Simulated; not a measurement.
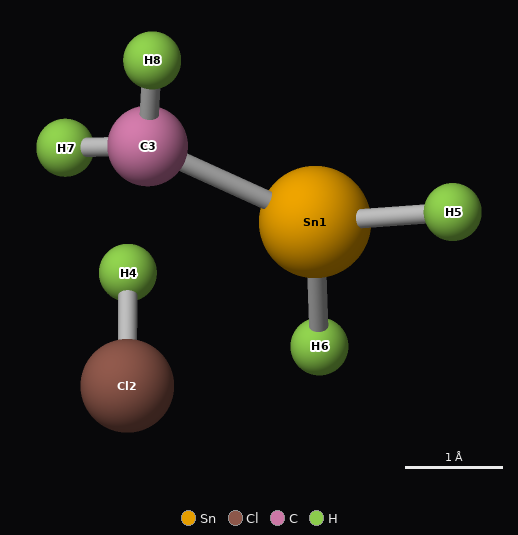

Figure 1. The input geometry (ball-and-stick view, seen at a tilt; atoms are numbered from 1 in the order of the input). Sticks mark near contacts.

**Molecular dynamics of CH₅ClSn (part 1 of 5)**

CH₅ClSn, computed with UKS r2SCAN-D4/def2-SVP.

It belongs to a series of runs on one base structure; here: dynamics from the highest image of the converged band. Figures and captions count atoms from 1; the log counts them from 0 in places.

### Input
```yaml
crystal:
  periodic: [false, false, false]
  atoms:
    - { symbol: Sn, position_ang: [0.452837, -0.078062, 1.189474] }
    - { symbol: Cl, position_ang: [-2.348878, 0.38618, -0.941257] }
    - { symbol: C, position_ang: [0.685444, -0.109882, -0.802808] }
    - { symbol: H, position_ang: [-0.957897, 0.160603, -0.982487] }
    - { symbol: H, position_ang: [0.280989, 1.386391, 2.048044] }
    - { symbol: H, position_ang: [-0.188715, -1.4112, 2.039316] }
    - { symbol: H, position_ang: [0.886064, -1.078139, -1.278492] }
    - { symbol: H, position_ang: [1.190157, 0.744209, -1.271692] }
magnetization:
  spin_polarized: true
basis:
  gaussian: { orbitals: def2-SVP }
hamiltonian:
  xc: r2scan
  dispersion: d4
md:
  timestep: 0.5
  n_steps: 200
  ensemble: nve
  temperature: 300.0
  initial_velocities: maxwell_boltzmann
  seed: 4141
```

Run as:
```bash
dft run input.yaml --threads 4 --pin off --max-ram 5120MiB --backend cpu --events-out ev --progress --plain --runs-dir out
```

### Log
```
Engine: dft, aarch64-unknown-linux-gnu
Functional definition: r2SCAN
  parameter k0 = 0.174
  parameter k1 = 0.065
  parameter a1 = 4.9479
  exchange = r2scan_x(k0 = k0, k1 = k1, a1 = a1)
  correlation = r2scan_c
934 factors; their error is unknown
mean field evaluation 1: about -19456.8426 eV, gradient 4.0e1 eV
mean field evaluation 2: about -19419.3298 eV, gradient 7.3e1 eV
mean field evaluation 4: about -19465.6844 eV, gradient 7.3e0 eV
mean field evaluation 8: about -19466.1261 eV, gradient 1.5e-1 eV
mean field evaluation 16: about -19466.0991 eV, gradient 3.6e-5 eV
mean field -19466.09912593 eV, -715.3659482820 hartree, gradient 2.0e-5 eV, S^2 0.000000; 1 other end points of the search recorded, 0 dependent functions left out
the calculation of the forces begins
reference -19466.09913811 eV, -715.3659487297 hartree; 25, 25 occupied and 58, 58 virtual orbitals, 934 factors
md step     0: t =     0.00 fs  T =   300.0 K  F+E_penalty+E_count = -19466.13824170 eV  E_kin = 0.232668 eV  conserved = -19465.90557370 eV  (56 SCF iters)
these checks for a lower state are left out or cut short: starts, cluster_reference, orbital_swaps, neighbouring_geometries, increment
934 factors; their error is unknown
mean field evaluation 32: about -19466.0947 eV, gradient 2.3e-5 eV
mean field -19466.09465834 eV, -715.3657841010 hartree, gradient 2.3e-5 eV, S^2 0.000000; 0 other end points of the search recorded, 0 dependent functions left out
the calculation of the forces begins
reference -19466.09467053 eV, -715.3657845490 hartree; 25, 25 occupied and 58, 58 virtual orbitals, 934 factors
md step     1: t =     0.50 fs  T =   294.3 K  F+E_penalty+E_count = -19466.13376961 eV  E_kin = 0.228266 eV  conserved = -19465.90550372 eV  (46 SCF iters)
[... from here on the SCF iterations and repeated set-up lines of each step are left out, up to the last step ...]
md step     2: t =     1.00 fs  T =   280.0 K  F+E_penalty+E_count = -19466.12252118 eV  E_kin = 0.217186 eV  conserved = -19465.90533539 eV  (54 SCF iters)
md step     3: t =     1.50 fs  T =   260.4 K  F+E_penalty+E_count = -19466.10710337 eV  E_kin = 0.201985 eV  conserved = -19465.90511821 eV  (53 SCF iters)
md step     4: t =     2.00 fs  T =   239.8 K  F+E_penalty+E_count = -19466.09087727 eV  E_kin = 0.185954 eV  conserved = -19465.90492314 eV  (52 SCF iters)
md step     5: t =     2.50 fs  T =   221.8 K  F+E_penalty+E_count = -19466.07686210 eV  E_kin = 0.172049 eV  conserved = -19465.90481331 eV  (53 SCF iters)
md step     6: t =     3.00 fs  T =   208.8 K  F+E_penalty+E_count = -19466.06675563 eV  E_kin = 0.161938 eV  conserved = -19465.90481742 eV  (43 SCF iters)
md step     7: t =     3.50 fs  T =   200.6 K  F+E_penalty+E_count = -19466.06048931 eV  E_kin = 0.155572 eV  conserved = -19465.90491711 eV  (40 SCF iters)
md step     8: t =     4.00 fs  T =   195.3 K  F+E_penalty+E_count = -19466.05650192 eV  E_kin = 0.151443 eV  conserved = -19465.90505904 eV  (40 SCF iters)
md step     9: t =     4.50 fs  T =   190.0 K  F+E_penalty+E_count = -19466.05255709 eV  E_kin = 0.147375 eV  conserved = -19465.90518165 eV  (40 SCF iters)
md step    10: t =     5.00 fs  T =   182.4 K  F+E_penalty+E_count = -19466.04670588 eV  E_kin = 0.141467 eV  conserved = -19465.90523885 eV  (40 SCF iters)
md step    11: t =     5.50 fs  T =   171.2 K  F+E_penalty+E_count = -19466.03801735 eV  E_kin = 0.132805 eV  conserved = -19465.90521267 eV  (39 SCF iters)
md step    12: t =     6.00 fs  T =   157.0 K  F+E_penalty+E_count = -19466.02687348 eV  E_kin = 0.121759 eV  conserved = -19465.90511406 eV  (39 SCF iters)
md step    13: t =     6.50 fs  T =   141.6 K  F+E_penalty+E_count = -19466.01480444 eV  E_kin = 0.109828 eV  conserved = -19465.90497669 eV  (39 SCF iters)
md step    14: t =     7.00 fs  T =   127.8 K  F+E_penalty+E_count = -19466.00395396 eV  E_kin = 0.099106 eV  conserved = -19465.90484761 eV  (38 SCF iters)
md step    15: t =     7.50 fs  T =   118.1 K  F+E_penalty+E_count = -19465.99633472 eV  E_kin = 0.091562 eV  conserved = -19465.90477301 eV  (38 SCF iters)
md step    16: t =     8.00 fs  T =   113.9 K  F+E_penalty+E_count = -19465.99310173 eV  E_kin = 0.088320 eV  conserved = -19465.90478221 eV  (39 SCF iters)
md step    17: t =     8.50 fs  T =   115.0 K  F+E_penalty+E_count = -19465.99409778 eV  E_kin = 0.089223 eV  conserved = -19465.90487506 eV  (39 SCF iters)
md step    18: t =     9.00 fs  T =   119.7 K  F+E_penalty+E_count = -19465.99785999 eV  E_kin = 0.092839 eV  conserved = -19465.90502064 eV  (38 SCF iters)
md step    19: t =     9.50 fs  T =   125.0 K  F+E_penalty+E_count = -19466.00210721 eV  E_kin = 0.096939 eV  conserved = -19465.90516788 eV  (39 SCF iters)
md step    20: t =    10.00 fs  T =   128.0 K  F+E_penalty+E_count = -19466.00454330 eV  E_kin = 0.099280 eV  conserved = -19465.90526322 eV  (39 SCF iters)
md step    21: t =    10.50 fs  T =   126.9 K  F+E_penalty+E_count = -19466.00369752 eV  E_kin = 0.098429 eV  conserved = -19465.90526868 eV  (38 SCF iters)
md step    22: t =    11.00 fs  T =   121.6 K  F+E_penalty+E_count = -19465.99951520 eV  E_kin = 0.094339 eV  conserved = -19465.90517620 eV  (38 SCF iters)
md step    23: t =    11.50 fs  T =   114.1 K  F+E_penalty+E_count = -19465.99347456 eV  E_kin = 0.088461 eV  conserved = -19465.90501369 eV  (38 SCF iters)
md step    24: t =    12.00 fs  T =   107.4 K  F+E_penalty+E_count = -19465.98813374 eV  E_kin = 0.083293 eV  conserved = -19465.90484041 eV  (38 SCF iters)
md step    25: t =    12.50 fs  T =   105.1 K  F+E_penalty+E_count = -19465.98620069 eV  E_kin = 0.081475 eV  conserved = -19465.90472603 eV  (40 SCF iters)
md step    26: t =    13.00 fs  T =   109.3 K  F+E_penalty+E_count = -19465.98945402 eV  E_kin = 0.084734 eV  conserved = -19465.90471999 eV  (47 SCF iters)
md step    27: t =    13.50 fs  T =   120.1 K  F+E_penalty+E_count = -19465.99798310 eV  E_kin = 0.093156 eV  conserved = -19465.90482707 eV  (39 SCF iters)
md step    28: t =    14.00 fs  T =   135.5 K  F+E_penalty+E_count = -19466.01011238 eV  E_kin = 0.105107 eV  conserved = -19465.90500546 eV  (39 SCF iters)
md step    29: t =    14.50 fs  T =   152.0 K  F+E_penalty+E_count = -19466.02303912 eV  E_kin = 0.117850 eV  conserved = -19465.90518876 eV  (39 SCF iters)
md step    30: t =    15.00 fs  T =   165.7 K  F+E_penalty+E_count = -19466.03386057 eV  E_kin = 0.128545 eV  conserved = -19465.90531545 eV  (37 SCF iters)
md step    31: t =    15.50 fs  T =   174.3 K  F+E_penalty+E_count = -19466.04053774 eV  E_kin = 0.135187 eV  conserved = -19465.90535062 eV  (37 SCF iters)
md step    32: t =    16.00 fs  T =   176.9 K  F+E_penalty+E_count = -19466.04245836 eV  E_kin = 0.137166 eV  conserved = -19465.90529228 eV  (37 SCF iters)
md step    33: t =    16.50 fs  T =   174.5 K  F+E_penalty+E_count = -19466.04048254 eV  E_kin = 0.135315 eV  conserved = -19465.90516736 eV  (37 SCF iters)
md step    34: t =    17.00 fs  T =   169.6 K  F+E_penalty+E_count = -19466.03652840 eV  E_kin = 0.131507 eV  conserved = -19465.90502146 eV  (38 SCF iters)
md step    35: t =    17.50 fs  T =   165.0 K  F+E_penalty+E_count = -19466.03285811 eV  E_kin = 0.127953 eV  conserved = -19465.90490476 eV  (38 SCF iters)
md step    36: t =    18.00 fs  T =   163.0 K  F+E_penalty+E_count = -19466.03128787 eV  E_kin = 0.126431 eV  conserved = -19465.90485688 eV  (38 SCF iters)
md step    37: t =    18.50 fs  T =   164.6 K  F+E_penalty+E_count = -19466.03257094 eV  E_kin = 0.127678 eV  conserved = -19465.90489263 eV  (39 SCF iters)
md step    38: t =    19.00 fs  T =   169.1 K  F+E_penalty+E_count = -19466.03616831 eV  E_kin = 0.131172 eV  conserved = -19465.90499667 eV  (40 SCF iters)
md step    39: t =    19.50 fs  T =   174.5 K  F+E_penalty+E_count = -19466.04048736 eV  E_kin = 0.135358 eV  conserved = -19465.90512967 eV  (39 SCF iters)
md step    40: t =    20.00 fs  T =   178.3 K  F+E_penalty+E_count = -19466.04349509 eV  E_kin = 0.138252 eV  conserved = -19465.90524303 eV  (39 SCF iters)
md step    41: t =    20.50 fs  T =   178.2 K  F+E_penalty+E_count = -19466.04348241 eV  E_kin = 0.138187 eV  conserved = -19465.90529492 eV  (40 SCF iters)
md step    42: t =    21.00 fs  T =   173.4 K  F+E_penalty+E_count = -19466.03972059 eV  E_kin = 0.134458 eV  conserved = -19465.90526281 eV  (40 SCF iters)
md step    43: t =    21.50 fs  T =   164.6 K  F+E_penalty+E_count = -19466.03279548 eV  E_kin = 0.127641 eV  conserved = -19465.90515483 eV  (49 SCF iters)
md step    44: t =    22.00 fs  T =   154.0 K  F+E_penalty+E_count = -19466.02447163 eV  E_kin = 0.119462 eV  conserved = -19465.90500931 eV  (49 SCF iters)
md step    45: t =    22.50 fs  T =   144.7 K  F+E_penalty+E_count = -19466.01708107 eV  E_kin = 0.112197 eV  conserved = -19465.90488455 eV  (50 SCF iters)
md step    46: t =    23.00 fs  T =   139.0 K  F+E_penalty+E_count = -19466.01261259 eV  E_kin = 0.107777 eV  conserved = -19465.90483531 eV  (49 SCF iters)
md step    47: t =    23.50 fs  T =   137.9 K  F+E_penalty+E_count = -19466.01186993 eV  E_kin = 0.106984 eV  conserved = -19465.90488547 eV  (49 SCF iters)
md step    48: t =    24.00 fs  T =   140.7 K  F+E_penalty+E_count = -19466.01410728 eV  E_kin = 0.109093 eV  conserved = -19465.90501396 eV  (46 SCF iters)
md step    49: t =    24.50 fs  T =   144.6 K  F+E_penalty+E_count = -19466.01734616 eV  E_kin = 0.112180 eV  conserved = -19465.90516579 eV  (54 SCF iters)
md step    50: t =    25.00 fs  T =   146.9 K  F+E_penalty+E_count = -19466.01921986 eV  E_kin = 0.113941 eV  conserved = -19465.90527863 eV  (46 SCF iters)
md step    51: t =    25.50 fs  T =   145.2 K  F+E_penalty+E_count = -19466.01794124 eV  E_kin = 0.112632 eV  conserved = -19465.90530968 eV  (47 SCF iters)
md step    52: t =    26.00 fs  T =   138.9 K  F+E_penalty+E_count = -19466.01298471 eV  E_kin = 0.107736 eV  conserved = -19465.90524864 eV  (51 SCF iters)
md step    53: t =    26.50 fs  T =   129.1 K  F+E_penalty+E_count = -19466.00526675 eV  E_kin = 0.100150 eV  conserved = -19465.90511646 eV  (49 SCF iters)
md step    54: t =    27.00 fs  T =   118.5 K  F+E_penalty+E_count = -19465.99682918 eV  E_kin = 0.091873 eV  conserved = -19465.90495609 eV  (51 SCF iters)
md step    55: t =    27.50 fs  T =   110.1 K  F+E_penalty+E_count = -19465.99017094 eV  E_kin = 0.085353 eV  conserved = -19465.90481813 eV  (49 SCF iters)
md step    56: t =    28.00 fs  T =   106.6 K  F+E_penalty+E_count = -19465.98744908 eV  E_kin = 0.082703 eV  conserved = -19465.90474655 eV  (50 SCF iters)
md step    57: t =    28.50 fs  T =   109.6 K  F+E_penalty+E_count = -19465.98978715 eV  E_kin = 0.085023 eV  conserved = -19465.90476398 eV  (47 SCF iters)
md step    58: t =    29.00 fs  T =   118.7 K  F+E_penalty+E_count = -19465.99691068 eV  E_kin = 0.092046 eV  conserved = -19465.90486516 eV  (47 SCF iters)
md step    59: t =    29.50 fs  T =   131.8 K  F+E_penalty+E_count = -19466.00722471 eV  E_kin = 0.102206 eV  conserved = -19465.90501837 eV  (47 SCF iters)
md step    60: t =    30.00 fs  T =   145.9 K  F+E_penalty+E_count = -19466.01830545 eV  E_kin = 0.113128 eV  conserved = -19465.90517712 eV  (48 SCF iters)
md step    61: t =    30.50 fs  T =   157.7 K  F+E_penalty+E_count = -19466.02763597 eV  E_kin = 0.122342 eV  conserved = -19465.90529376 eV  (49 SCF iters)
md step    62: t =    31.00 fs  T =   165.1 K  F+E_penalty+E_count = -19466.03336004 eV  E_kin = 0.128027 eV  conserved = -19465.90533311 eV  (49 SCF iters)
md step    63: t =    31.50 fs  T =   167.0 K  F+E_penalty+E_count = -19466.03483955 eV  E_kin = 0.129557 eV  conserved = -19465.90528236 eV  (46 SCF iters)
md step    64: t =    32.00 fs  T =   164.6 K  F+E_penalty+E_count = -19466.03285213 eV  E_kin = 0.127695 eV  conserved = -19465.90515755 eV  (49 SCF iters)
md step    65: t =    32.50 fs  T =   160.3 K  F+E_penalty+E_count = -19466.02933091 eV  E_kin = 0.124328 eV  conserved = -19465.90500305 eV  (51 SCF iters)
md step    66: t =    33.00 fs  T =   157.0 K  F+E_penalty+E_count = -19466.02666465 eV  E_kin = 0.121786 eV  conserved = -19465.90487913 eV  (50 SCF iters)
md step    67: t =    33.50 fs  T =   157.2 K  F+E_penalty+E_count = -19466.02676048 eV  E_kin = 0.121922 eV  conserved = -19465.90483858 eV  (50 SCF iters)
md step    68: t =    34.00 fs  T =   161.6 K  F+E_penalty+E_count = -19466.03023932 eV  E_kin = 0.125339 eV  conserved = -19465.90490038 eV  (49 SCF iters)
md step    69: t =    34.50 fs  T =   169.1 K  F+E_penalty+E_count = -19466.03615049 eV  E_kin = 0.131112 eV  conserved = -19465.90503851 eV  (51 SCF iters)
md step    70: t =    35.00 fs  T =   176.9 K  F+E_penalty+E_count = -19466.04236599 eV  E_kin = 0.137171 eV  conserved = -19465.90519494 eV  (50 SCF iters)
md step    71: t =    35.50 fs  T =   182.0 K  F+E_penalty+E_count = -19466.04646984 eV  E_kin = 0.141163 eV  conserved = -19465.90530644 eV  (50 SCF iters)
md step    72: t =    36.00 fs  T =   182.3 K  F+E_penalty+E_count = -19466.04673550 eV  E_kin = 0.141405 eV  conserved = -19465.90533059 eV  (60 SCF iters)
md step    73: t =    36.50 fs  T =   177.3 K  F+E_penalty+E_count = -19466.04279347 eV  E_kin = 0.137535 eV  conserved = -19465.90525846 eV  (50 SCF iters)
md step    74: t =    37.00 fs  T =   168.5 K  F+E_penalty+E_count = -19466.03577739 eV  E_kin = 0.130663 eV  conserved = -19465.90511489 eV  (51 SCF iters)
md step    75: t =    37.50 fs  T =   158.6 K  F+E_penalty+E_count = -19466.02794161 eV  E_kin = 0.122994 eV  conserved = -19465.90494808 eV  (51 SCF iters)
md step    76: t =    38.00 fs  T =   151.0 K  F+E_penalty+E_count = -19466.02190397 eV  E_kin = 0.117090 eV  conserved = -19465.90481447 eV  (52 SCF iters)
md step    77: t =    38.50 fs  T =   148.3 K  F+E_penalty+E_count = -19466.01976163 eV  E_kin = 0.115002 eV  conserved = -19465.90475993 eV  (40 SCF iters)
md step    78: t =    39.00 fs  T =   151.6 K  F+E_penalty+E_count = -19466.02237257 eV  E_kin = 0.117569 eV  conserved = -19465.90480381 eV  (49 SCF iters)
md step    79: t =    39.50 fs  T =   160.0 K  F+E_penalty+E_count = -19466.02904992 eV  E_kin = 0.124117 eV  conserved = -19465.90493269 eV  (50 SCF iters)
md step    80: t =    40.00 fs  T =   171.1 K  F+E_penalty+E_count = -19466.03777020 eV  E_kin = 0.132664 eV  conserved = -19465.90510580 eV  (49 SCF iters)
md step    81: t =    40.50 fs  T =   181.2 K  F+E_penalty+E_count = -19466.04581149 eV  E_kin = 0.140542 eV  conserved = -19465.90526974 eV  (51 SCF iters)
md step    82: t =    41.00 fs  T =   187.2 K  F+E_penalty+E_count = -19466.05059781 eV  E_kin = 0.145224 eV  conserved = -19465.90537429 eV  (49 SCF iters)
md step    83: t =    41.50 fs  T =   187.1 K  F+E_penalty+E_count = -19466.05049284 eV  E_kin = 0.145107 eV  conserved = -19465.90538622 eV  (49 SCF iters)
md step    84: t =    42.00 fs  T =   180.5 K  F+E_penalty+E_count = -19466.04532091 eV  E_kin = 0.140021 eV  conserved = -19465.90529944 eV  (46 SCF iters)
md step    85: t =    42.50 fs  T =   169.3 K  F+E_penalty+E_count = -19466.03645326 eV  E_kin = 0.131313 eV  conserved = -19465.90514036 eV  (49 SCF iters)
md step    86: t =    43.00 fs  T =   156.6 K  F+E_penalty+E_count = -19466.02638074 eV  E_kin = 0.121416 eV  conserved = -19465.90496442 eV  (46 SCF iters)
md step    87: t =    43.50 fs  T =   145.7 K  F+E_penalty+E_count = -19466.01784115 eV  E_kin = 0.113003 eV  conserved = -19465.90483856 eV  (49 SCF iters)
md step    88: t =    44.00 fs  T =   139.2 K  F+E_penalty+E_count = -19466.01278149 eV  E_kin = 0.107968 eV  conserved = -19465.90481365 eV  (50 SCF iters)
md step    89: t =    44.50 fs  T =   137.6 K  F+E_penalty+E_count = -19466.01158699 eV  E_kin = 0.106689 eV  conserved = -19465.90489771 eV  (48 SCF iters)
md step    90: t =    45.00 fs  T =   139.1 K  F+E_penalty+E_count = -19466.01295740 eV  E_kin = 0.107905 eV  conserved = -19465.90505235 eV  (50 SCF iters)
md step    91: t =    45.50 fs  T =   140.9 K  F+E_penalty+E_count = -19466.01449432 eV  E_kin = 0.109282 eV  conserved = -19465.90521238 eV  (50 SCF iters)
md step    92: t =    46.00 fs  T =   139.8 K  F+E_penalty+E_count = -19466.01370944 eV  E_kin = 0.108394 eV  conserved = -19465.90531567 eV  (49 SCF iters)
md step    93: t =    46.50 fs  T =   133.7 K  F+E_penalty+E_count = -19466.00899369 eV  E_kin = 0.103666 eV  conserved = -19465.90532739 eV  (49 SCF iters)
md step    94: t =    47.00 fs  T =   122.4 K  F+E_penalty+E_count = -19466.00017196 eV  E_kin = 0.094923 eV  conserved = -19465.90524887 eV  (51 SCF iters)
md step    95: t =    47.50 fs  T =   107.5 K  F+E_penalty+E_count = -19465.98849368 eV  E_kin = 0.083381 eV  conserved = -19465.90511235 eV  (50 SCF iters)
md step    96: t =    48.00 fs  T =    91.8 K  F+E_penalty+E_count = -19465.97612837 eV  E_kin = 0.071160 eV  conserved = -19465.90496809 eV  (49 SCF iters)
md step    97: t =    48.50 fs  T =    78.0 K  F+E_penalty+E_count = -19465.96537919 eV  E_kin = 0.060514 eV  conserved = -19465.90486525 eV  (54 SCF iters)
md step    98: t =    49.00 fs  T =    68.4 K  F+E_penalty+E_count = -19465.95790713 eV  E_kin = 0.053072 eV  conserved = -19465.90483476 eV  (48 SCF iters)
md step    99: t =    49.50 fs  T =    63.6 K  F+E_penalty+E_count = -19465.95423862 eV  E_kin = 0.049359 eV  conserved = -19465.90487953 eV  (49 SCF iters)
md step   100: t =    50.00 fs  T =    62.8 K  F+E_penalty+E_count = -19465.95371092 eV  E_kin = 0.048735 eV  conserved = -19465.90497640 eV  (50 SCF iters)
md step   101: t =    50.50 fs  T =    64.1 K  F+E_penalty+E_count = -19465.95482632 eV  E_kin = 0.049738 eV  conserved = -19465.90508840 eV  (48 SCF iters)
md step   102: t =    51.00 fs  T =    65.3 K  F+E_penalty+E_count = -19465.95583762 eV  E_kin = 0.050660 eV  conserved = -19465.90517756 eV  (47 SCF iters)
md step   103: t =    51.50 fs  T =    64.7 K  F+E_penalty+E_count = -19465.95535711 eV  E_kin = 0.050142 eV  conserved = -19465.90521471 eV  (48 SCF iters)
md step   104: t =    52.00 fs  T =    61.4 K  F+E_penalty+E_count = -19465.95282714 eV  E_kin = 0.047642 eV  conserved = -19465.90518501 eV  (48 SCF iters)
md step   105: t =    52.50 fs  T =    56.3 K  F+E_penalty+E_count = -19465.94874752 eV  E_kin = 0.043654 eV  conserved = -19465.90509376 eV  (48 SCF iters)
md step   106: t =    53.00 fs  T =    51.1 K  F+E_penalty+E_count = -19465.94457442 eV  E_kin = 0.039605 eV  conserved = -19465.90496968 eV  (48 SCF iters)
md step   107: t =    53.50 fs  T =    48.2 K  F+E_penalty+E_count = -19465.94225003 eV  E_kin = 0.037390 eV  conserved = -19465.90486052 eV  (51 SCF iters)
md step   108: t =    54.00 fs  T =    49.8 K  F+E_penalty+E_count = -19465.94344950 eV  E_kin = 0.038634 eV  conserved = -19465.90481593 eV  (48 SCF iters)
md step   109: t =    54.50 fs  T =    56.7 K  F+E_penalty+E_count = -19465.94881832 eV  E_kin = 0.043956 eV  conserved = -19465.90486267 eV  (48 SCF iters)
md step   110: t =    55.00 fs  T =    67.8 K  F+E_penalty+E_count = -19465.95757249 eV  E_kin = 0.052585 eV  conserved = -19465.90498796 eV  (47 SCF iters)
md step   111: t =    55.50 fs  T =    80.7 K  F+E_penalty+E_count = -19465.96770557 eV  E_kin = 0.062562 eV  conserved = -19465.90514356 eV  (50 SCF iters)
```

Time and hardware: the r2SCAN-D4/def2-SVP dynamics run behind this (8 atoms in its input) took 21 min on 4 threads of Arm Neoverse N1, with a peak memory of 0.25 GiB. The host was shared, so the time is rough. The program was a development build.
